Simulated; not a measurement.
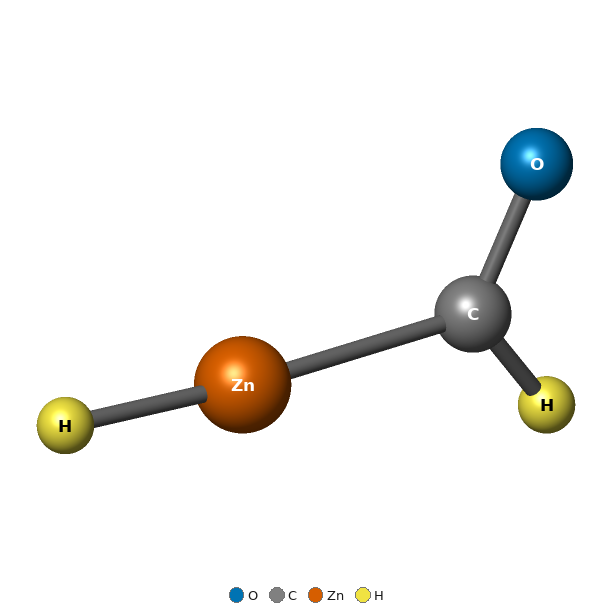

The geometry was computed by an optimisation with PBE0-D4/def2-TZVP. No frequency run is at hand to confirm it as a minimum. Method: RKS PBE0-D4/def2-TZVPP.

Computed properties:

The species is CH₂OZn.
- HOMO energy (Kohn–Sham orbital): −6.32 eV
- LUMO energy (Kohn–Sham orbital): −1.77 eV
- HOMO–LUMO gap: 4.55 eV

The PBE0-D4/def2-TZVPP run behind this (5 atoms in its input) took 2.2 s on 2 threads of Arm Neoverse V1. The host was shared with other jobs. The program was a development build.
